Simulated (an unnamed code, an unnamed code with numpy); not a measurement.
# CsKH2 (invented, alpha-NaFeO2 type): doping and the phonons, part 3 of 3

Aim: how do added electrons or holes change the phonons of CsKH2 (invented, alpha-NaFeO2 type)? The cell was relaxed beforehand at this level; its volume lies 3.5 % under that of the starting entry.

unnamed code; DFT LDA, scalar-relativistic, plane waves, PAW.

So far. Step 9 (Ground state, charge 0 e/cell): At this level the gap is 2.08 eV on the k-mesh of the self-consistent run, which can miss the band edges. The relaxed cell has a = 4.048, c = 20.426 Å (conventional setting).

**15. Self-consistent run, charge 0.4 e/cell**

Input file input.yaml:

```yaml
crystal:
  lattice:
    - [2.0240501792, 1.1685859158, 6.8085126083]
    - [-2.0240501792, 1.1685859158, 6.8085126083]
    - [0.0, -2.3371718317, 6.8085126083]
  atoms:
    - { symbol: K, position: [1.0, 0.0, 0.0] }
    - { symbol: Cs, position: [0.5, 0.5, 0.5] }
    - { symbol: H, position: [0.2593436373, 0.2593436373, 0.2593436373] }
    - { symbol: H, position: [0.7406563627, 0.7406563627, 0.7406563627] }
total_charge: 0.4
kpoints:
  mp_grid: { grid: [9, 9, 9] }
hamiltonian:
  xc: lda
scf:
  occupations: { method: fermi_dirac, width: 0.05 }
  n_extra_bands: 10
output:
  forces: true
  stress: true
  eigenvalues: true
  populations: true
```

Command:

```bash
$ dft run input.yaml --threads 4 --pin off --max-ram 8192MiB --backend cpu --events-out ev --progress --plain --runs-dir out
```

Numbers of over 12 decimals in the logs are rounded to 6 here.

Log:

```text
[...]
Crystal: 4 atoms, lattice volume = 96.624 Å³
Basis set: ecut = 420 eV, 1895 PW (Γ), FFT grids on a1−a3, a2−a3, a3
Bands: 20, of which v1, the nominal top of the filled ones, is band 10 counted from 1 (9 counted from 0)
Symmetry: 12 space group operations
[...]
k-points: 85 of 729
[...]
k-point 2: bands = [... 6 lower, -4.6632, -4.1364, 1.6952, 2.8672, 6.6637, 7.9131, 8.6352, 9.2733, ... 6 higher]
  k-point 84: bands = [... 6 lower, -4.2007, -4.0384, 2.0378, 2.2069, 6.9823, 8.0378, 8.4705, 9.1980, ... 6 higher]
--- Löwdin populations: 4 sites ---
  site symbol       q [e]
     0      K      8.3541
     1     Cs      8.2335
     2      H      1.4447
     3      H      1.4447
  spilling = 0.006274 (of n_electrons = 19.600000)
[key lines of the parts left out:]
SCF converged after 8 iterations
Free energy (F): -7034.473717 eV
Fermi energy:    2.897683 eV
P = ⅓ Tr σ = 2.1936 GPa (21.936 kbar)
```

The job ended after 2.8 s (4 threads of Intel Xeon Platinum 8259CL at 2.50GHz (Skylake/Cascade Lake), shared host; peak memory 0.52 GiB; 9.4 s of CPU time).

**16. Phonons, charge 0.4 e/cell**

Changes to input.yaml since step 15:

```diff
@@ -19,5 +19,4 @@
 output:
-  forces: true
-  stress: true
   eigenvalues: true
-  populations: true
+phonons:
+  method: dfpt
```

Log:

```text
[...]
Crystal: 4 atoms, lattice volume = 96.624 Å³
Basis set: ecut = 420 eV, 1895 PW (Γ), exchange–correlation on 100×100×100 points (8 copies of the dense FFT grid, shifted against one another)
Bands: 20, of which v1, the nominal top of the filled ones, is band 10 counted from 1 (9 counted from 0)
Symmetry: 12 space group operations
k-points: 205 of 729 (irreducible under 2 space group operations, time reversal used)
[...]
k-point 1: bands = [... 6 lower, -4.2046, -4.0379, 1.2268, 3.1290, 6.0778, 8.4089, 9.0529, 9.6404, ... 6 higher]
  k-point 2: bands = [... 6 lower, -4.6633, -4.1365, 1.6952, 2.8672, 6.6636, 7.9131, 8.6352, 9.2734, ... 6 higher]
  k-point 204: bands = [... 6 lower, -4.2008, -4.0385, 2.0379, 2.2069, 6.9822, 8.0378, 8.4704, 9.1980, ... 6 higher]
[...]
ASR residual: 1.134e-5 → 0.000e0 eV/Å²; symmetrization residual: 6.494e-7 eV/Å²
  ASR residual per site (eV/Å²): 1.13e-5 6.77e-6 2.07e-6 2.07e-6
[...]
[key lines of the parts left out:]
SCF converged after 12 iterations
Free energy (F): -7034.473718 eV
Fermi energy:    2.897682 eV
```

Run time: 77 s. Hardware: 4 threads; peak memory 1.4 GiB; 4.8 min of CPU time.

**17. The series**

This step: DFT LDA, scalar-relativistic, plane waves, PAW (unnamed code with numpy post-processing).

At the cell of the ground state; adiabatic phonons, no LO-TO term. Series, by row:

```tsv
cell charge x on a uniform background (positive: holes) (e/cell)	carriers (cm^-3)	pressure change (GPa)	gap between the band sets (eV)	Fermi level - valence top (eV)	largest force component (eV/Å)	highest Γ mode (cm⁻¹)	lowest optical Γ mode (cm⁻¹)	lowest mode off Γ (cm⁻¹)
-0.4	4.14e21	-2.453	2.135	2.692	0.1055	717.8	69	-
-0.16	1.66e21	-1.043	2.1	2.398	0.0437	755.2	67.3	-
-0.04	4.14e20	-0.273	2.083	2.138	0.0114	768.9	65.6	-
0	0	0	2.078	-	1.00e-4	773	64.8	-
0.04	4.14e20	0.195	2.118	-0.1352	6.00e-4	760.3	65	-
0.16	1.66e21	0.827	2.24	-0.2567	0.0042	725.6	65.8	-
0.4	4.14e21	2.196	2.49	-0.362	0.0143	649.3	66.5	-
```

Frequency against cell charge x on a uniform background (positive: holes):

```tsv
cell charge x on a uniform background (positive: holes) (e/cell)	highest Γ mode (cm⁻¹)	lowest optical Γ mode (cm⁻¹)
-0.400	718	69
-0.160	755	67.3
-0.040	769	65.6
0.000	773	64.8
0.040	760	65
0.160	726	65.8
0.400	649	66.5
```

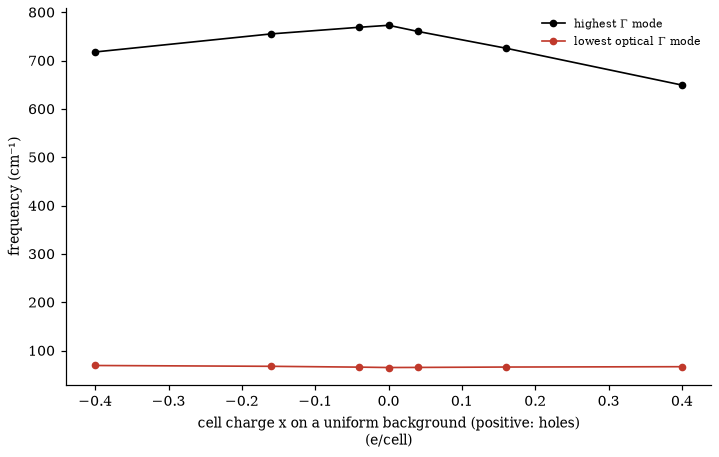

Frequency, plotted against cell charge x on a uniform background (positive: holes).

**18. What came out**

```yaml
cell_charge_x_on_a_uniform_background_positive_holes_e_cell_first_and_last: -0.4 and 0.4
pressure_change_gpa_first_and_last: -2.453 and 2.196
gap_between_the_band_sets_ev_first_and_last: 2.135 and 2.490
fermi_level_valence_top_ev_first_and_last: 2.692 and -0.362
largest_force_component_ev_a_first_and_last: 0.1055 and 0.0143
highest_gamma_mode_cm_minus1_first_and_last: 717.8 and 649.3
lowest_optical_gamma_mode_cm_minus1_first_and_last: 69 and 66.5
```

**Reading.** With electrons at 4.1e21 cm⁻³ the highest zone-centre frequency falls by 7.1 %. With holes at 4.1e21 cm⁻³ the highest zone-centre frequency falls by 16.0 %. The highest zone-centre frequency goes from 773 to 649 cm⁻¹ at the last point. Frequencies are ranked by size, not followed by pattern, so where modes cross a single mode can soften far more than these figures show. In the members of the series only the zone centre was solved for the phonons. The ions stay at the places of the neutral crystal. The added charge is neutralised by a uniform background, so no dopant atoms are present, and the pressure of such a cell depends on that convention. Spin–orbit coupling is left out, which can shift and split bands of the heavier elements. The structure was built on a prototype and is not known to exist; its stability against other structures was not tested.

[Launcher and loader lines and one remark on files are left out of these logs.]

[Logs are printed without paths, hosts, clocks, repeated set-up lines and the standing remarks that a program may print on its own settings, such as how far it seeks lower states.]

[Hosts, paths, dates, database ids (printed as entryN), source tags and the programs' standing remarks are cut or masked in the printed files.]
